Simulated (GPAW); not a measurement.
# AlAs (honeycomb monolayer): G0W0 on several meshes in GPAW

How does the mesh move the gap of AlAs (honeycomb monolayer)?

Program: GPAW 26.7.0. Level of theory: PBE and many-body steps on it, plane waves. Results are calculated unless marked as measured.

## 1. Starting point

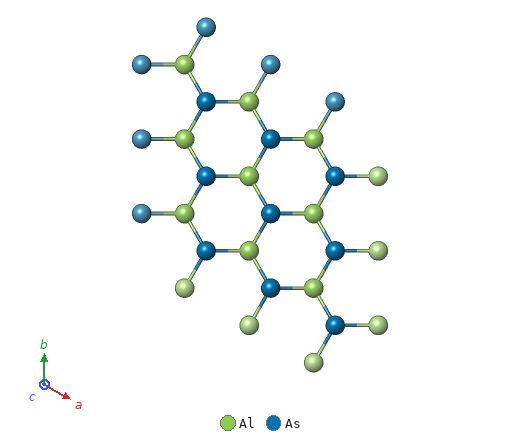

Start, viewed from above; aluminium green, arsenic blue. 3×3×1 cells are drawn. Some periodic images of atoms are drawn too.

The cell holds 2 atoms: 1 Al and 1 As. Its edges and angles: a = 4.063 Å, b = 4.063 Å, c = 11.400 Å, α = 90.0°, β = 90.0°, γ = 120.0°. Vacuum lies along c.

Structure file:

```xyz
2
Lattice="4.0633 0.0000 0.0000 -2.0316 3.5189 0.0000 0.0000 0.0000 11.4000" Properties=species:S:1:pos:R:3
Al    0.0000    2.3459    5.4753
As    2.0316    1.1730    5.9248
```

The structure was relaxed with PBE. The runs that relaxed it are not among those shown.

## 2. Empty states on the mesh, 9×9×1 mesh, 380 bands

This step: GPAW 26.7.0; DFT, PBE, plane waves, PAW.

The sums over transitions need many empty states on a uniform mesh; this step solves for them.

Contents of run.py:

```python
import json
import numpy as np
from gpaw.mpi import world
from gpaw import GPAW

calc = GPAW('gs.gpw').fixed_density(kpts={'size': (9, 9, 1), 'gamma': True},
    parallel={'domain': 1, 'band': 1},
    txt='nscf.txt')
calc.diagonalize_full_hamiltonian(nbands=380)
calc.write('full.gpw', mode='all')
res = {}
kpts = calc.get_ibz_k_points()
res['kpts'] = kpts
res['eigenvalues'] = [calc.get_eigenvalues(kpt=k) for k in range(len(kpts))]
res['n_electrons'] = calc.get_number_of_electrons()

if world.rank == 0:
    with open('result.json', 'w') as f:
        json.dump(res, f, default=lambda x: x.tolist())
```

Started as:

```
mpirun -n 4 gpaw python run.py
```

Numbers of over 12 decimals in the logs are rounded to 6 here.

Output:

```text
Diagonalizing LCAO Hamiltonian
Converting LCAO to pw mode
convergence criteria:
- Maximum integral of absolute [eigenst]ate change: 4e-08 eV^2 / valence electron
maximum number of iterations: 100

SCF iterations
|iter     |     time |      energy | eigst |  dens |
|iter:   1|  |             | +0.87 |       |
|iter:   2|  |             | -0.03 |       |
|iter:   3|  |             | -0.98 |       |
[...]
|iter:   8|  |             | -6.17 |       |
|iter:   9|  |             | -6.96 |       |
|iter:  10|  |             | -7.73c|       |
SCF steps: 10
  __  _  _
 | _ |_)|_||  |
 |__||  | ||/\| - 26.7.0

Input parameters:
  mode=PW(ecut=450.000000),
  convergence={'density': 1e-06, 'bands': -3},
  gpts=array([20, 20, 56]),
  kpts=MonkhorstPack(size=(9, 9, 1), gamma=True),
  maxiter=100,
  nbands=11,
  occupations=Occupations(name='fermi-dirac', width=0.001, fixmagmom=False),
  parallel={'domain': 1, 'band': 1},
  xc=XC(name='PBE')
Matrix size: 3511x3511
# Writing to full.gpw (mode='all')
  [... matrices ...]

timing:  # [seconds]
  Total: 114.057  # ━━━━━━━━━━━━━━━━━━━━━━━━━━━━━━━━━━━━━━━━━━━━━━━━━━━━━━━━━
```

Run time: 2 min. Hardware: 4 MPI ranks of Arm Neoverse V1, shared host; peak memory 4.7 GiB.

Numbers from this step:

- gap: 1.676 eV
- k of the valence top: 0.3333, 0.3333, 0
- k of the conduction bottom: 0, 0, 0
- least direct gap: 2.149 eV
- k points computed: 12
- lowest point of the top converged band, above the valence top: 100.7975 eV

On this mesh the gap is 1.676 eV.

## 3. 9×9×1

G0W0 replaces the xc potential by the self-energy, built once from these orbitals. Only a window of levels is corrected, while the sums run over the empty bands that the input names.

This step: G0W0 on PBE, plane waves, PAW.

Contents of run.py:

```python
import json
import numpy as np
from gpaw.mpi import world
from gpaw.response.g0w0 import G0W0

gw = G0W0('full.gpw',
    filename='gw',
    kpts=[0, 6],
    bands=(2, 6),
    ecut=60,
    nbands=172,
    truncation='2D',
    integrate_gamma='sphere',
    q0_correction=True,
    frequencies={'type': 'nonlinear', 'domega0': 0.15, 'omega2': 15.0},
    eta=0.1,
    nblocksmax=True)
gw.calculate()
res = {mode: {k: v for k, v in r.items() if k != 'sigma_eskwn'}
       for mode, r in gw.all_results.items()}

if world.rank == 0:
    with open('result.json', 'w') as f:
        json.dump(res, f, default=lambda x: x.tolist())
```

Started as:

```
mpirun -n 4 gpaw python run.py
```

Output:

```text
Using integrator: PointIntegrator
NonLinearFrequencyDescriptor(from 0.000 to 72.497 eV, 162 points)
Nonperiodic BCs:  [False False  True]
Using integrator: PointIntegrator
NonLinearFrequencyDescriptor(from 0.000 to 72.497 eV, 162 points)
Nonperiodic BCs:  [False False  True]
Applying analytical 2D correction to W:
    Evaluating Gamma point contribution to W on a 13x13x1 grid
  ___  _ _ _
 |   || | | |
 | | || | | |
 |__ ||_____|
 |___|

BZ k-points: Symmetries present (total): 6

  [... matrices ...]
81 k-points: 9 x 9 x 1 Monkhorst-Pack grid
12 k-points in the irreducible part of the Brillouin zone
       k-points in crystal coordinates                weights
   0:     0.00000000    0.00000000    0.00000000          1/81
   1:     0.11111111    0.00000000    0.00000000          6/81
   2:     0.22222222   -0.11111111    0.00000000          6/81
   3:     0.22222222    0.00000000    0.00000000          6/81
   4:     0.33333333   -0.11111111    0.00000000         12/81
   5:     0.33333333    0.00000000    0.00000000          6/81
   6:     0.33333333    0.33333333    0.00000000          2/81
   7:     0.44444444   -0.22222222    0.00000000          6/81
   8:     0.44444444   -0.11111111    0.00000000         12/81
   9:     0.44444444    0.00000000    0.00000000          6/81
          ...
  11:     0.44444444    0.44444444    0.00000000          6/81

Distributing spins, k-points and bands (1 x 2 x 4) over 1 process
Number of blocks: 4

Quasi particle states:
k-points (IBZ indices): [0, 6]
Band range: (2, 6)
  [... matrices ...]
Computational parameters:
Plane wave cut-off: 60 eV
Number of bands: 172
Coulomb cutoff: 2D
Broadening: 0.1 eV

fxc modes: GW
Kernel: RPA
Using full-frequency real axis integration
Summing all q:

Calculating screened Coulomb potential
2D Coulomb truncation
NonLinearFrequencyDescriptor(from 0.000 to 72.497 eV, 162 points)
Removing empty qpoint cache files...

Calculating chi0 body with:
    Ground state adapter containing:
    Number of spins: 1
    Number of kpoints: 81
    Number of irreducible kpoints: 12
    Number of completely occupied states: 4
    Number of partially occupied states: 4
    Occupied states memory: 1.3671875 M / cpu

    Linear response parametrization:
    q_c: [0.0, 0.0, 0.0]
    Number of frequency points: 162
    Planewave cutoff: 60.0
    Number of bands: 172
    Number of planewaves: 189
    Broadening (eta): 0.1
    comm.size: 4
    kncomm.size: 1
    blockcomm.size: 4

    Memory estimate of potentially large arrays:
        chi0_wGG: 22.074898 M / cpu
Integrating chi0 body.

Symmetries of q_c:
    Direct symmetries (Uq -> q): 6
    Indirect symmetries (TUq -> q): 6
In total 12 allowed symmetries.

  [... matrices ...]
12 groups of equivalent kpoints. 85.185185% reduction.

Integral kind: spectral function
Integrating chi0 head and wings.

Symmetries of q_c:
    Direct symmetries (Uq -> q): 6
    Indirect symmetries (TUq -> q): 6
In total 12 allowed symmetries.

  [... matrices ...]
12 groups of equivalent kpoints. 85.185185% reduction.

Integral kind: spectral function wings

Calculating chi0 body with:
    Ground state adapter containing:
    Number of spins: 1
    Number of kpoints: 81
    Number of irreducible kpoints: 12
    Number of completely occupied states: 4
    Number of partially occupied states: 4
    Occupied states memory: 1.3671875 M / cpu

[... the further q-points ...]

Results:
f:      Occupation numbers
eps:     KS-eigenvalues [eV]
vxc:     KS vxc [eV]
exx:     Exact exchange [eV]
sigma:   Self-energies [eV]
dsigma:  Self-energy derivatives
Z:       Renormalization factors
qp:      QP-energies [eV]

k-point 0 (0): (0.000, 0.000, 0.000)                GW
band       f     eps     vxc     exx   sigma  dsigma       Z      qp
                                                                   GW
   2   1.000  -3.131 -13.840 -15.801   1.072  -0.364   0.733  -3.783
   3   1.000  -3.131 -13.840 -15.801   1.072  -0.364   0.733  -3.783
   4   0.000  -0.883 -11.792  -8.094  -2.616  -0.334   0.749  -0.072
   5   0.000   1.177  -5.917  -3.148  -2.239  -0.276   0.784   1.593

k-point 1 (6): (0.333, 0.333, 0.000)                GW
band       f     eps     vxc     exx   sigma  dsigma       Z      qp
                                                                   GW
   2   1.000  -5.749 -11.686 -14.852   2.002  -0.510   0.662  -6.519
   3   1.000  -2.559 -11.880 -13.792   0.905  -0.388   0.721  -3.285
   4   0.000  -0.410  -8.866  -5.244  -2.905  -0.379   0.725   0.110
   5   0.000   2.479  -6.892  -3.212  -3.097  -0.354   0.739   2.911
```

Wall time 1.8 min (4 MPI ranks); peak memory 1.6 GiB; 7.1 min of CPU time.

This step gave:

| Property | Result |
| --- | --- |
| G0W0 gap on the points computed | 3.213 eV |
| least direct G0W0 gap on the computed points | 3.395 eV |
| Z at the valence top | 0.7206 |
| Z at the conduction bottom | 0.7494 |
| starting gap on the mesh | 1.676 eV |
| k of the valence top | 0.3333, 0.3333, 0 |
| k of the conduction bottom | 0, 0, 0 |

The gap on the mesh goes from 1.68 eV to 3.21 eV, a correction of +1.54 eV.

## 4. Empty states on the mesh, 6×6×1 mesh, 182 bands

This step: DFT, PBE, plane waves, PAW.

Contents of run.py:

```python
import json
import numpy as np
from gpaw.mpi import world
from gpaw import GPAW

calc = GPAW('gs.gpw').fixed_density(kpts={'size': (6, 6, 1), 'gamma': True},
    nbands=212,
    convergence={'bands': 182},
    txt='nscf.txt')
calc.write('full.gpw', mode='all')
res = {}
kpts = calc.get_ibz_k_points()
res['kpts'] = kpts
res['eigenvalues'] = [calc.get_eigenvalues(kpt=k) for k in range(len(kpts))]
res['n_electrons'] = calc.get_number_of_electrons()

if world.rank == 0:
    with open('result.json', 'w') as f:
        json.dump(res, f, default=lambda x: x.tolist())
```

Started as:

```
mpirun -n 4 gpaw python run.py
```

Output:

```text
Diagonalizing LCAO Hamiltonian
Converting LCAO to pw mode
convergence criteria:
- Maximum integral of absolute [eigenst]ate change: 4e-08 eV^2 / valence electron
maximum number of iterations: 100

SCF iterations
|iter     |     time |      energy | eigst |  dens |
|iter:   1|  |             | +4.80 |       |
|iter:   2|  |             | +3.60 |       |
|iter:   3|  |             | +2.47 |       |
[...]
|iter:  15|  |             | -6.83 |       |
|iter:  16|  |             | -7.27 |       |
|iter:  17|  |             | -7.55c|       |
SCF steps: 17
  __  _  _
 | _ |_)|_||  |
 |__||  | ||/\| - 26.7.0

Input parameters:
  mode=PW(ecut=450.000000),
  convergence={'bands': 182},
  gpts=array([20, 20, 56]),
  kpts=MonkhorstPack(size=(6, 6, 1), gamma=True),
  maxiter=100,
  nbands=212,
  occupations=Occupations(name='fermi-dirac', width=0.001, fixmagmom=False),
  parallel={},
  xc=XC(name='PBE')
# Writing to full.gpw (mode='all')
  [... matrices ...]

timing:  # [seconds]
  Total: 0.045  # ━━━━━━━━━━━━━━━━━━━━━━━━━━━━━━━━━━━━━━━━━━━━━━━━━━━━━━━━━━━
```

Wall time 48 s (4 MPI ranks); peak memory 0.93 GiB; 3.2 min of CPU time.

Numbers from this step:

* gap: 1.676 eV
* k of the valence top: 0.3333, 0.3333, 0
* k of the conduction bottom: 0, 0, 0
* least direct gap: 2.149 eV
* k points computed: 7
* lowest point of the top converged band, above the valence top: 59.6277 eV

On this mesh the gap is 1.676 eV.

## 5. 6×6×1

This step: G0W0 on PBE, plane waves, PAW.

Contents of run.py:

```python
import json
import numpy as np
from gpaw.mpi import world
from gpaw.response.g0w0 import G0W0

gw = G0W0('full.gpw',
    filename='gw',
    kpts=[0, 4],
    bands=(2, 6),
    ecut=60,
    nbands=172,
    truncation='2D',
    integrate_gamma='sphere',
    q0_correction=True,
    frequencies={'type': 'nonlinear', 'domega0': 0.15, 'omega2': 15.0},
    eta=0.1,
    nblocksmax=True)
gw.calculate()
res = {mode: {k: v for k, v in r.items() if k != 'sigma_eskwn'}
       for mode, r in gw.all_results.items()}

if world.rank == 0:
    with open('result.json', 'w') as f:
        json.dump(res, f, default=lambda x: x.tolist())
```

Started as:

```
mpirun -n 4 gpaw python run.py
```

Output:

```text
Using integrator: PointIntegrator
NonLinearFrequencyDescriptor(from 0.000 to 72.497 eV, 162 points)
Nonperiodic BCs:  [False False  True]
Using integrator: PointIntegrator
NonLinearFrequencyDescriptor(from 0.000 to 72.497 eV, 162 points)
Nonperiodic BCs:  [False False  True]
Applying analytical 2D correction to W:
    Evaluating Gamma point contribution to W on a 17x17x1 grid
  ___  _ _ _
 |   || | | |
 | | || | | |
 |__ ||_____|
 |___|

BZ k-points: Symmetries present (total): 6

  [... matrices ...]
36 k-points: 6 x 6 x 1 Monkhorst-Pack grid + [1/12,1/12,0.000000]
7 k-points in the irreducible part of the Brillouin zone
       k-points in crystal coordinates                weights
   0:     0.00000000    0.00000000    0.00000000          1/36
   1:     0.16666667    0.00000000    0.00000000          6/36
   2:     0.33333333   -0.16666667    0.00000000          6/36
   3:     0.33333333    0.00000000    0.00000000          6/36
   4:     0.33333333    0.33333333    0.00000000          2/36
   5:     0.50000000    0.33333333    0.00000000         12/36
   6:     0.50000000    0.50000000    0.00000000          3/36

Distributing spins, k-points and bands (1 x 2 x 4) over 1 process
Number of blocks: 4

Quasi particle states:
k-points (IBZ indices): [0, 4]
Band range: (2, 6)
  [... matrices ...]
Computational parameters:
Plane wave cut-off: 60 eV
Number of bands: 172
Coulomb cutoff: 2D
Broadening: 0.1 eV

fxc modes: GW
Kernel: RPA
Using full-frequency real axis integration
Summing all q:

Calculating screened Coulomb potential
2D Coulomb truncation
NonLinearFrequencyDescriptor(from 0.000 to 72.497 eV, 162 points)
Removing empty qpoint cache files...

Calculating chi0 body with:
    Ground state adapter containing:
    Number of spins: 1
    Number of kpoints: 36
[...]
q_c: [1.3877787807814457e-17, 1.3877787807814457e-17, 0.0]
    Number of frequency points: 162
    Planewave cutoff: 60.0
    Number of bands: 172
    Number of planewaves: 189
    Broadening (eta): 0.1
    comm.size: 4
    kncomm.size: 1
    blockcomm.size: 4

    Memory estimate of potentially large arrays:
        chi0_wGG: 22.074898 M / cpu
Integrating chi0 body.

Symmetries of q_c:
    Direct symmetries (Uq -> q): 6
    Indirect symmetries (TUq -> q): 6
In total 12 allowed symmetries.

  [... matrices ...]
7 groups of equivalent kpoints. 80.555556% reduction.

Integral kind: spectral function
Integrating chi0 head and wings.

Symmetries of q_c:
    Direct symmetries (Uq -> q): 6
    Indirect symmetries (TUq -> q): 6
In total 12 allowed symmetries.

  [... matrices ...]
7 groups of equivalent kpoints. 80.555556% reduction.

Integral kind: spectral function wings

Calculating chi0 body with:
    Ground state adapter containing:
    Number of spins: 1
    Number of kpoints: 36
    Number of irreducible kpoints: 7
    Number of completely occupied states: 4
    Number of partially occupied states: 4
[... the further q-points ...]

Results:
f:      Occupation numbers
eps:     KS-eigenvalues [eV]
vxc:     KS vxc [eV]
exx:     Exact exchange [eV]
sigma:   Self-energies [eV]
dsigma:  Self-energy derivatives
Z:       Renormalization factors
qp:      QP-energies [eV]

k-point 0 (0): (0.000, 0.000, 0.000)                GW
band       f     eps     vxc     exx   sigma  dsigma       Z      qp
                                                                   GW
   2   1.000  -3.131 -13.840 -15.854   1.081  -0.350   0.741  -3.823
   3   1.000  -3.131 -13.840 -15.854   1.081  -0.350   0.741  -3.823
   4   0.000  -0.883 -11.792  -8.024  -2.651  -0.331   0.751  -0.044
[...]
k-point 1 (4): (0.333, 0.333, 0.000)                GW
band       f     eps     vxc     exx   sigma  dsigma       Z      qp
                                                                   GW
[...]
4   0.000  -0.410  -8.866  -5.241  -2.890  -0.380   0.725   0.122
   5   0.000   2.479  -6.892  -3.213  -3.080  -0.331   0.751   2.929
```

Run time: 40 s. Hardware: 4 MPI ranks; peak memory 1.4 GiB; 2.7 min of CPU time.

Numbers from this step:

| Item | Value |
| --- | --- |
| G0W0 gap on the points computed | 3.256 eV |
| least direct G0W0 gap on the computed points | 3.422 eV |
| Z at the valence top | 0.7206 |
| Z at the conduction bottom | 0.7512 |
| starting gap on the mesh | 1.676 eV |
| k of the valence top | 0.3333, 0.3333, 0 |
| k of the conduction bottom | 0, 0, 0 |

Against G0W0 in GPAW (9×9×1 mesh, 172 bands, screening to 60 eV, full frequency, Hilbert transform), the gap moves by +0.043 eV.

## 6. The runs together

Times are wall times on 4 MPI ranks of Arm Neoverse V1, shared host, good to a factor of about two.

| run | mesh | bands | screening cutoff (eV) | DFT gap (eV) | gap on the mesh (eV) | direct (eV) | time |
| --- | --- | --- | --- | --- | --- | --- | --- |
| 9×9×1 | 9×9×1 | 172 | 60 | 1.676 | 3.213 | 3.395 | 1.8 min |
| 6×6×1 | 6×6×1 | 172 | 60 | 1.676 | 3.256 | 3.422 | 40 s |

## 7. Outcome

| Quantity | Value |
| --- | --- |
| 9×9×1 | 3.213 eV |
| 6×6×1 | 3.256 eV |
| known limits | not at the basis limit; no spin-orbit coupling |

What this shows: 6×6×1: +0.043 eV against 9×9×1. Bands and cutoff are finite, so the gap is not at the basis limit. The miss can reach some tenths of an eV and take either sign; the mesh is an error of its own. These stock PAW sets were not made for GW; the filled d or f shell of As lies in the frozen core, which bears on start and correction. In the G0W0 runs levels were corrected at 2 k points alone, so a gap called «on the mesh» is the least over those, and an edge elsewhere would be missed. The many-body steps are scalar-relativistic: spin-orbit coupling is not in them.

[Paths, hosts, dates, memory and timing lines, banners, echoed tables and standing remarks are left out of the program output.]

[Logs are printed without paths, hosts, clocks, repeated set-up lines and the standing remarks that a program may print on its own settings, such as how far it seeks lower states.]

[Runs of the session that timed out or met a known fault of the program may be left out.]

[Hosts, paths, dates, database ids (printed as entryN), source tags and the programs' standing remarks are cut or masked in the printed files.]
